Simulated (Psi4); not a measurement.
# Excited-state calculation of GeH₄O

The run: excited-state calculation of GeH₄O (Ge(OH)H3), SMILES [H][Ge]([H])([H])[OH]. Method and program: TDDFT (PBE)/6-311G*, RKS (Psi4 1.11).

A bond length was changed on purpose from its optimised value.

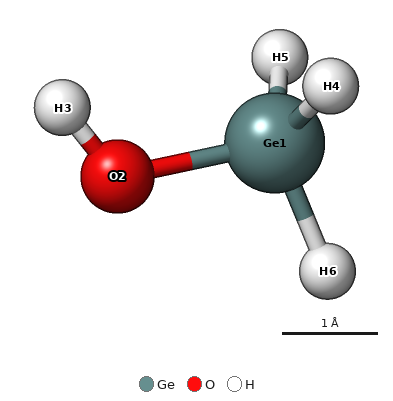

**Figure 1.** The structure (ball-and-stick view, seen at a tilt; atoms are numbered from 1 in the order of the input). Sticks mark near contacts. Bond lengths as drawn: Ge–H 1.35 to 1.50 Å, Ge–O 1.73 Å and H–O 0.95 Å.

Summary:

| quantity | value |
| --- | --- |
| outcome | converged |
| total energy | −2154.182831 hartree |
| basis functions | 74 |
| HOMO | −6.57 eV |
| LUMO | −0.65 eV |
| dipole moment | 1.62 D |
| lowest excitation | 6.06 eV |
| hardware | 1 thread of Intel Xeon (Granite Rapids), 16 GiB of memory available, shared host |
| wall time | 18 s |
| peak memory | 0.49 GiB |

The input (calc.py):
```python
import psi4

psi4.set_memory(1600000000)
psi4.set_num_threads(1)
psi4.core.set_output_file('run.log', False)

mol = psi4.geometry("""
Ge     0.15077558    -0.22413853    -0.91301173
O      0.14026870    -0.19380842     2.36418911
H      0.90940613     1.19980790     3.21180687
H      2.56110802    -0.22446167    -1.75742640
H     -1.22188368     2.05950101    -1.88100504
H     -1.20047309    -2.61706092    -1.49372457
units au
symmetry c1
no_reorient
no_com
""")

psi4.set_options(dict(basis='6-311G*', reference='rks', scf_type='pk', save_jk=True))

from psi4.driver.procrouting.response.scf_response import tdscf_excitations
E, wfn = psi4.energy('PBE', return_wfn=True)
states = tdscf_excitations(wfn, states=10, tda=False)
for k, s in enumerate(states, 1):
    print(f"root {k}: {s['EXCITATION ENERGY'] * 27.211386:.4f} eV  f = {s['OSCILLATOR STRENGTH (LEN)']:.4f}  {s['SYMMETRY']}")
print('E =', round(E, 9))
```

Command:
```bash
python calc.py
```

What the program printed:
```
=> Loading Basis Set <=

    Name: 6-311G*
    Role: ORBITAL
    Keyword: BASIS

         ---------------------------------------------------------
                                   SCF
                              RKS Reference
                        1 Threads,   1525 MiB Core
         ---------------------------------------------------------

  ==> Geometry <==

    Molecular point group: c1
    Full point group: C1

    Geometry (in Bohr), charge = 0, multiplicity = 1:

       Center              X                  Y                   Z               Mass
    ------------   -----------------  -----------------  -----------------  -----------------
         GE           0.150775580000    -0.224138530000    -0.913011730000    73.921177761000
         O            0.140268700000    -0.193808420000     2.364189110000    15.994914619570
         H            0.909406130000     1.199807900000     3.211806870000     1.007825032230
         H            2.561108020000    -0.224461670000    -1.757426400000     1.007825032230
         H           -1.221883680000     2.059501010000    -1.881005040000     1.007825032230
         H           -1.200473090000    -2.617060920000    -1.493724570000     1.007825032230

  Running in c1 symmetry.

  Rotational constants: A =      2.11971  B =      0.32878  C =      0.32026 [cm^-1]
  Rotational constants: A =  63547.18796  B =   9856.62065  C =   9601.16691 [MHz]
  Nuclear repulsion =  131.125273161251101

  Charge       = 0
  Multiplicity = 1
  Electrons    = 44
  Nalpha       = 22
  Nbeta        = 22

  ==> Algorithm <==

  SCF Algorithm Type is PK.
  DIIS enabled.
  MOM disabled.
  Fractional occupation disabled.
  Guess Type is SAD.
  Energy threshold   = 1.00e-06
  Density threshold  = 1.00e-06
  Integral threshold = 1.00e-12

  ==> Primary Basis <==

  Basis Set: 6-311G*
    Blend: 6-311G*
    Number of shells: 38
    Number of basis functions: 74
    Number of Cartesian functions: 78
    Spherical Harmonics?: true
    Max angular momentum: 2

  ==> DFT Potential <==

   => LibXC <=

    Version 7.1.2

   => Composite Functional: PBE <=

    PBE GGA Exchange-Correlation Functional

    Deriv               =              1
    GGA                 =           TRUE
    Meta                =          FALSE

    Exchange Hybrid     =          FALSE
    MP2 Hybrid          =          FALSE

   => Exchange Functionals <=

    1.0000     XC_GGA_X_PBE

   => Correlation Functionals <=

    1.0000     XC_GGA_C_PBE

   => LibXC Density Thresholds  <==

    XC_GGA_C_PBE:  1.00E-12
    XC_GGA_X_PBE:  1.00E-15

   => Molecular Quadrature <=

    Radial Scheme          =       TREUTLER
    Pruning Scheme         =           NONE
    Nuclear Scheme         =       TREUTLER

    Blocking Scheme        =         OCTREE
    BS radius alpha        =              1
    Pruning alpha          =              1
    Radial Points          =             75
    Spherical Points       =            302
    Total Points           =         131046
    Total Blocks           =           1030
    Max Points             =            256
    Max Functions          =             73
    Weights Tolerance      =       1.00E-15

  ==> Integral Setup <==

  Using in-core PK algorithm.
   Calculation information:
      Number of atoms:                   6
      Number of AO shells:              38
      Number of primitives:             71
      Number of atomic orbitals:        78
      Number of basis functions:        74

      Integral cutoff                 1.00e-12
      Number of threads:                 1

  Performing in-core PK
  Using 7703400 doubles for integral storage.
  We computed 257079 shell quartets total.
  Whereas there are 274911 unique shell quartets.

  ==> DiskJK: Disk-Based J/K Matrices <==

    J tasked:                  Yes
    K tasked:                   No
    wK tasked:                  No
    Memory [MiB]:              928
    Schwarz Cutoff:          1E-12

  Cached 100.0% of DFT collocation blocks in 0.210 [GiB].

  Minimum eigenvalue in the overlap matrix is 8.6954070376E-03.
  Reciprocal condition number of the overlap matrix is 1.7629947268E-03.
    Using symmetric orthogonalization.

  ==> Pre-Iterations <==

  SCF Guess: Superposition of Atomic Densities via on-the-fly atomic UHF (no occupation information).

   -------------------------
    Irrep   Nso     Nmo
   -------------------------
     A         74      74
   -------------------------
    Total      74      74
   -------------------------

  ==> Iterations <==

                        Total Energy        Delta E     RMS |[F,P]|

   @RKS iter SAD: -2151.24189064876964   -2.15124e+03   0.00000e+00
   @RKS iter   1: -2152.22403470879590   -9.82144e-01   4.80007e-02 DIIS/ADIIS
   @RKS iter   2: -2119.96507401660756    3.22590e+01   1.82948e-01 ADIIS
   @RKS iter   3: -2152.07989662698219   -3.21148e+01   5.43252e-02 DIIS/ADIIS
   @RKS iter   4: -2154.12079955092531   -2.04090e+00   5.59415e-03 DIIS/ADIIS
   @RKS iter   5: -2154.07013920093732    5.06603e-02   7.40877e-03 DIIS/ADIIS
   @RKS iter   6: -2154.18188063486377   -1.11741e-01   5.51143e-04 DIIS/ADIIS
   @RKS iter   7: -2154.18280328155652   -9.22647e-04   9.72757e-05 DIIS
   @RKS iter   8: -2154.18283059519308   -2.73136e-05   1.87405e-05 DIIS
   @RKS iter   9: -2154.18283138481593   -7.89623e-07   4.32107e-06 DIIS
   @RKS iter  10: -2154.18283143213330   -4.73174e-08   5.60963e-07 DIIS
  Energy and wave function converged.

  ==> Post-Iterations <==

   Electrons on quadrature grid:
      Ntotal   =   43.9999979083 ; deviation = -2.092e-06

    Orbital Energies [Eh]
    ---------------------

    Doubly Occupied:

       1A   -397.035562     2A    -49.159897     3A    -43.772739
       4A    -43.772408     5A    -43.771992     6A    -18.723403
       7A     -5.971150     8A     -4.188581     9A     -4.186525
      10A     -4.186213    11A     -1.100176    12A     -1.093826
      13A     -1.091405    14A     -1.089125    15A     -1.088855
      16A     -0.894254    17A     -0.533644    18A     -0.421111
      19A     -0.334283    20A     -0.324518    21A     -0.275986
      22A     -0.241550

    Virtual:

      23A     -0.023973    24A      0.036813    25A      0.046994
      26A      0.060448    27A      0.066206    28A      0.113008
      29A      0.119048    30A      0.188385    31A      0.242170
      32A      0.306516    33A      0.330556    34A      0.339377
      35A      0.348677    36A      0.389076    37A      0.446252
      38A      0.618734    39A      0.639209    40A      0.661561
      41A      0.792843    42A      0.796550    43A      0.810285
      44A      0.833793    45A      0.856028    46A      1.000491
      47A      1.371430    48A      1.975890    49A      2.144558
      50A      2.184452    51A      2.214881    52A      2.228109
      53A      2.287755    54A      2.308310    55A      2.337944
      56A      2.400972    57A      2.717652    58A      2.753900
      59A      2.795757    60A      3.104118    61A      3.268932
      62A      4.329681    63A      4.342242    64A      4.363383
      65A      4.710488    66A      4.830461    67A      4.995097
      68A      5.507114    69A     43.644992    70A     49.433465
      71A    223.486557    72A    223.502817    73A    223.577996
      74A    841.886794

    Final Occupation by Irrep:
              A
    DOCC [    22 ]
    NA   [    22 ]
    NB   [    22 ]

  @RKS Final Energy: -2154.18283143213330

   => Energetics <=

    Nuclear Repulsion Energy =            131.1252731612511013
    One-Electron Energy =               -3261.8872610697494565
    Two-Electron Energy =                1065.3817594164693219
    DFT Exchange-Correlation Energy =     -88.8026029401044354
    Empirical Dispersion Energy =           0.0000000000000000
    VV10 Nonlocal Energy =                  0.0000000000000000
    Total Energy =                      -2154.1828314321332982

Computation Completed

Properties will be evaluated at   0.000000,   0.000000,   0.000000 [a0]

Properties computed using the SCF density matrix

 Multipole Moments:

 ------------------------------------------------------------------------------------
     Multipole            Electronic (a.u.)      Nuclear  (a.u.)        Total (a.u.)
 ------------------------------------------------------------------------------------

 L = 1.  Multiply by 2.5417464519 to convert [e a0] to [Debye]
 Dipole X            :         -6.6356883            6.9951255            0.3594372
 Dipole Y            :          8.7903352           -8.3051140            0.4852212
 Dipole Z            :         12.0219034          -12.2232116           -0.2013082
 Magnitude           :                                                    0.6365216

 ------------------------------------------------------------------------------------

	total time  =          3 seconds =       0.05 minutes

******************************************************************************************
**********                               WARNING                                **********
**********       The names of excited state variables changed between 1.5       **********
**********     and 1.6. For a quick solution, remove the symmetry specifier     **********
**********   from the variable name. For full details, see 'Notes on Psivars'   **********
**********                        in the documentation.                         **********
******************************************************************************************

         ---------------------------------------------------------
                         TDSCF excitation energies
         ---------------------------------------------------------

  ==> Options <==

     Residual threshold  : 1.0000e-04
     Initial guess       : denominators
     Reference           : RHF
     Solver type         : RPA (Hamiltonian)

  ==> Requested Excitations <==

      10 singlet states with A symmetry

  ==> Seeking the lowest 10 singlet states with A symmetry

                        Generalized Hamiltonian Solver

  ==> Options <==

    Max number of iterations        = 60
    Eigenvector tolerance           = 1.0000e-04
    Max number of expansion vectors = 2000

  => Iterations <=
                              Max[D[value]]     Max[|R|]   # vectors
  HamiltonianSolver iter   1:   3.41909e-01  1.19189e-01     40
  HamiltonianSolver iter   2:   6.24012e-03  3.90864e-02     50
  HamiltonianSolver iter   3:   2.07883e-04  1.02362e-02     70
  HamiltonianSolver iter   4:   8.03814e-06  2.66663e-03     90
  HamiltonianSolver iter   5:   5.17941e-07  7.92509e-04    110
  HamiltonianSolver iter   6:   3.45309e-08  2.43171e-04    130
  HamiltonianSolver iter   7:   1.75233e-09  8.09185e-05    140      Converged

******************************************************************************************
**********                               WARNING                                **********
**********  Length-gauge rotatory strengths are **NOT** gauge-origin invariant  **********
******************************************************************************************

                                    Excitation Energy         Total Energy        Oscillator Strength             Rotatory Strength
     #   Sym: GS->ES (Trans)        au              eV              au          au (length)    au (velocity)    au (length)    au (velocity)
    ---- -------------------- --------------- --------------- --------------- --------------- --------------- --------------- ---------------
     1        A->A (1 A)       0.22260         6.05732        -2153.96023      0.0052          0.0229          0.0096          0.0136
     2        A->A (1 A)       0.26019         7.08006        -2153.92264      0.0216          0.0371         -0.0302         -0.0384
     3        A->A (1 A)       0.28264         7.69097        -2153.90019      0.0202          0.0347          0.0095          0.0080
     4        A->A (1 A)       0.29372         7.99254        -2153.88911      0.0151          0.0239         -0.0205         -0.0124
     5        A->A (1 A)       0.30599         8.32630        -2153.87685      0.0009          0.0005         -0.0034         -0.0010
     6        A->A (1 A)       0.30868         8.39962        -2153.87415      0.0366          0.0452         -0.0140         -0.0253
     7        A->A (1 A)       0.31528         8.57933        -2153.86755      0.0063          0.0073         -0.0015         -0.0038
     8        A->A (1 A)       0.31765         8.64373        -2153.86518      0.0284          0.0370          0.0433          0.0568
     9        A->A (1 A)       0.32350         8.80297        -2153.85933      0.0794          0.1176          0.0073          0.0061
     10       A->A (1 A)       0.33545         9.12811        -2153.84738      0.0432          0.0419          0.0349          0.0185

Contributing excitations and de-excitations
Only contributions with abs(coeff) > 1.00e-01 will be printed:

Excited State    1 (1 A):   0.22260 au   204.68 nm f = 0.0052
  Sums of squares: Xssq =  1.000407e+00; Yssq =  4.071716e-04; Xssq - Yssq =  1.000000e+00
     22a  ->  23a    -0.998554 (99.711%)

Excited State    2 (1 A):   0.26019 au   175.12 nm f = 0.0216
  Sums of squares: Xssq =  1.001105e+00; Yssq =  1.105014e-03; Xssq - Yssq =  1.000000e+00
     21a  ->  23a     0.984548 (96.933%)

Excited State    3 (1 A):   0.28264 au   161.21 nm f = 0.0202
  Sums of squares: Xssq =  1.000307e+00; Yssq =  3.070325e-04; Xssq - Yssq =  1.000000e+00
     22a  ->  24a     0.939117 (88.194%)
     22a  ->  25a    -0.321280 (10.322%)

Excited State    4 (1 A):   0.29372 au   155.12 nm f = 0.0151
  Sums of squares: Xssq =  1.000661e+00; Yssq =  6.609200e-04; Xssq - Yssq =  1.000000e+00
     20a  ->  23a    -0.105277 ( 1.108%)
     21a  ->  24a    -0.103586 ( 1.073%)
     21a  ->  25a    -0.100300 ( 1.006%)
     22a  ->  24a    -0.284540 ( 8.096%)
     22a  ->  25a    -0.921390 (84.896%)
     22a  ->  27a    -0.104948 ( 1.101%)

Excited State    5 (1 A):   0.30599 au   148.91 nm f = 0.0009
  Sums of squares: Xssq =  1.000186e+00; Yssq =  1.859871e-04; Xssq - Yssq =  1.000000e+00
     19a  ->  23a     0.224283 ( 5.030%)
     22a  ->  26a     0.924168 (85.409%)
     22a  ->  27a    -0.274396 ( 7.529%)

Excited State    6 (1 A):   0.30868 au   147.61 nm f = 0.0366
  Sums of squares: Xssq =  1.000518e+00; Yssq =  5.182339e-04; Xssq - Yssq =  1.000000e+00
     20a  ->  23a    -0.876604 (76.843%)
     21a  ->  24a     0.184574 ( 3.407%)
     22a  ->  27a     0.414020 (17.141%)

Excited State    7 (1 A):   0.31528 au   144.51 nm f = 0.0063
  Sums of squares: Xssq =  1.000604e+00; Yssq =  6.038270e-04; Xssq - Yssq =  1.000000e+00
     19a  ->  23a    -0.276887 ( 7.667%)
     20a  ->  23a    -0.189644 ( 3.596%)
     21a  ->  24a     0.559131 (31.263%)
     21a  ->  25a     0.187019 ( 3.498%)
     22a  ->  27a    -0.712298 (50.737%)

Excited State    8 (1 A):   0.31765 au   143.44 nm f = 0.0284
  Sums of squares: Xssq =  1.000547e+00; Yssq =  5.472450e-04; Xssq - Yssq =  1.000000e+00
     19a  ->  23a    -0.910583 (82.916%)
     21a  ->  24a    -0.322193 (10.381%)
     22a  ->  26a     0.210652 ( 4.437%)

Excited State    9 (1 A):   0.32350 au   140.84 nm f = 0.0794
  Sums of squares: Xssq =  1.001062e+00; Yssq =  1.062100e-03; Xssq - Yssq =  1.000000e+00
     19a  ->  23a    -0.149891 ( 2.247%)
     20a  ->  23a     0.265387 ( 7.043%)
     20a  ->  24a     0.120951 ( 1.463%)
     21a  ->  24a     0.638344 (40.748%)
     21a  ->  25a    -0.553544 (30.641%)
     21a  ->  26a    -0.116737 ( 1.363%)
     22a  ->  26a     0.158314 ( 2.506%)
     22a  ->  27a     0.312757 ( 9.782%)

Excited State   10 (1 A):   0.33545 au   135.83 nm f = 0.0432
  Sums of squares: Xssq =  1.002557e+00; Yssq =  2.556804e-03; Xssq - Yssq =  1.000000e+00
     20a  ->  23a     0.255835 ( 6.545%)
     21a  ->  24a     0.275112 ( 7.569%)
     21a  ->  25a     0.744974 (55.499%)
     21a  ->  26a     0.150547 ( 2.266%)
     21a  ->  27a    -0.269452 ( 7.260%)
     22a  ->  25a    -0.135590 ( 1.838%)
     22a  ->  26a     0.167637 ( 2.810%)
     22a  ->  27a     0.281982 ( 7.951%)
     22a  ->  28a    -0.132698 ( 1.761%)

******************************************************************************************
**********                               WARNING                                **********
**********       The names of excited state variables changed between 1.5       **********
**********     and 1.6. For a quick solution, remove the symmetry specifier     **********
**********   from the variable name. For full details, see 'Notes on Psivars'   **********
**********                        in the documentation.                         **********
******************************************************************************************
```

Standard output:
```
root 1: 6.0573 eV  f = 0.0052  A
root 2: 7.0801 eV  f = 0.0216  A
root 3: 7.6910 eV  f = 0.0202  A
root 4: 7.9925 eV  f = 0.0151  A
root 5: 8.3263 eV  f = 0.0009  A
root 6: 8.3996 eV  f = 0.0366  A
root 7: 8.5793 eV  f = 0.0063  A
root 8: 8.6437 eV  f = 0.0284  A
root 9: 8.8030 eV  f = 0.0794  A
root 10: 9.1281 eV  f = 0.0432  A
E = -2154.182831432
```

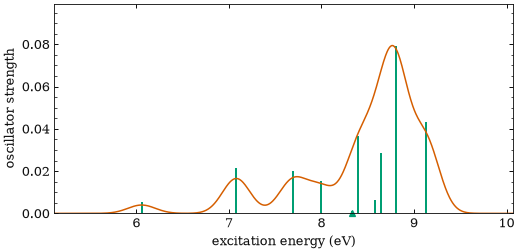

**Figure 2.** Computed excitations as sticks (degenerate states added up, dark ones marked on the axis), with a Gaussian envelope of 0.35 eV full width at half maximum, scaled to the tallest. Of the 10 states the lowest lies at 6.06 eV (f = 0.005); the strongest line is at 8.80 eV, or 141 nm (f = 0.079).

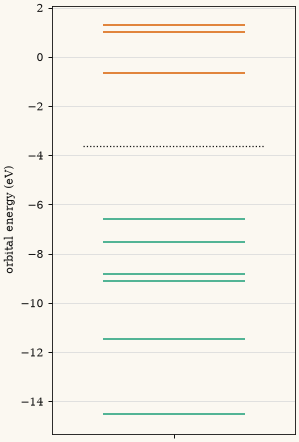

**Figure 3.** Orbital energies near the frontier; the dotted line parts filled from empty levels, and levels within 0.02 eV of each other stand side by side. Highest filled −6.57 eV, lowest empty −0.65 eV, 5.92 eV apart.
